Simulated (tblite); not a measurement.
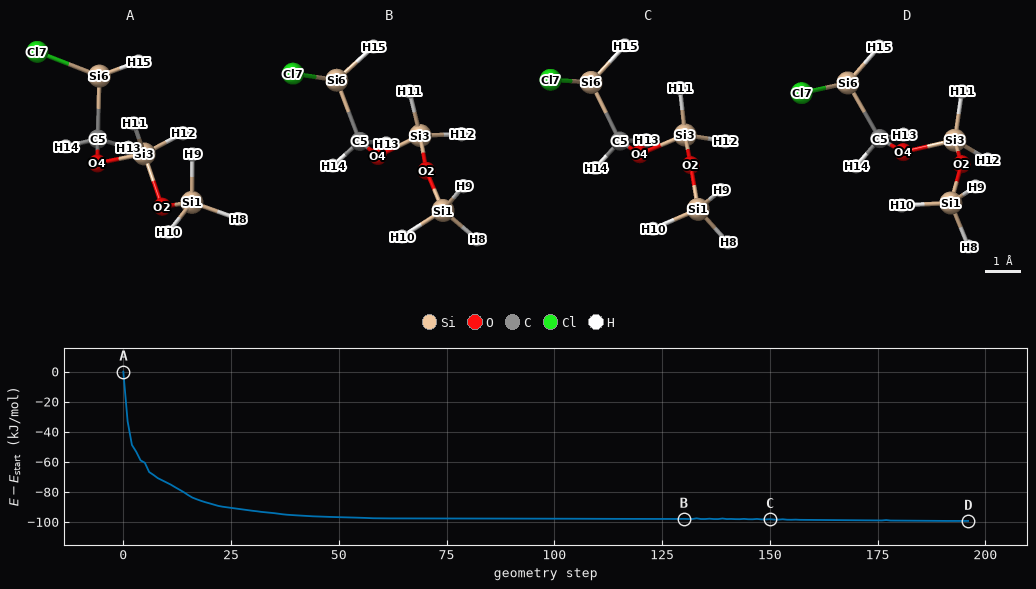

Frames of a relaxation of CH₈ClO₂Si₃ (multiplicity 2), marked on the history of the run. Style: ball-and-stick. Shown from a free direction.

All numbers below come from GFN2-xTB geometry optimisation, gas phase in tblite. 

### What happens along the run?

H11 moves most after the best rigid fit: 2.20 Å. Largest moves by element: H 2.20 Å, Cl 1.58 Å, O 1.48 Å, Si 1.13 Å, C 0.21 Å. Some distances before and after: Si3–Si6 3.235 → 3.767 Å, O2–Si3 1.731 → 1.608 Å, Si1–O2 1.705 → 1.621 Å, Si6–Cl7 2.099 → 2.015 Å. Bond angles that change, for instance: Si1–O2–Si3 111.8° → 153.2°, Si3–O4–C5 113.2° → 128.7°, O2–Si1–H9 110.5° → 102.9°. Among other motions, groups turn about O2–Si3 by about 175°, Si1–O2 by about 175°, Si3–O4 by about 45°. The energy falls by 99.3 kJ/mol in 196 geometry steps. Cost: 1.5 s on 1 thread of Arm Neoverse V2 (shared host). From step 0 to 130: H9 moves most (1.28 Å), energy −97.9 kJ/mol. From step 130 to 150: H11 moves most (0.37 Å), energy −0.22 kJ/mol. From step 150 to 196: H15 moves most (0.77 Å), energy −1.19 kJ/mol.

```json
{"step": "0", "E − E(0), kJ/mol": "0.00"}
{"step": "1", "E − E(0), kJ/mol": "-33.04"}
{"step": "2", "E − E(0), kJ/mol": "-48.74"}
{"step": "3", "E − E(0), kJ/mol": "-53.29"}
{"step": "4", "E − E(0), kJ/mol": "-58.98"}
{"step": "5", "E − E(0), kJ/mol": "-60.60"}
{"step": "6", "E − E(0), kJ/mol": "-66.75"}
{"step": "7", "E − E(0), kJ/mol": "-68.68"}
{"step": "8", "E − E(0), kJ/mol": "-70.80"}
{"step": "9", "E − E(0), kJ/mol": "-72.21"}
{"step": "10", "E − E(0), kJ/mol": "-73.65"}
{"step": "20", "E − E(0), kJ/mol": "-87.57"}
{"step": "30", "E − E(0), kJ/mol": "-92.52"}
{"step": "39", "E − E(0), kJ/mol": "-95.35"}
{"step": "49", "E − E(0), kJ/mol": "-96.65"}
{"step": "59", "E − E(0), kJ/mol": "-97.51"}
{"step": "69", "E − E(0), kJ/mol": "-97.61"}
{"step": "79", "E − E(0), kJ/mol": "-97.65"}
{"step": "88", "E − E(0), kJ/mol": "-97.69"}
{"step": "98", "E − E(0), kJ/mol": "-97.75"}
{"step": "108", "E − E(0), kJ/mol": "-97.83"}
{"step": "118", "E − E(0), kJ/mol": "-97.91"}
{"step": "127", "E − E(0), kJ/mol": "-97.94"}
{"step": "137", "E − E(0), kJ/mol": "-98.01"}
{"step": "147", "E − E(0), kJ/mol": "-97.93"}
{"step": "157", "E − E(0), kJ/mol": "-98.53"}
{"step": "167", "E − E(0), kJ/mol": "-98.71"}
{"step": "176", "E − E(0), kJ/mol": "-98.94"}
{"step": "186", "E − E(0), kJ/mol": "-99.21"}
{"step": "196", "E − E(0), kJ/mol": "-99.26"}
```
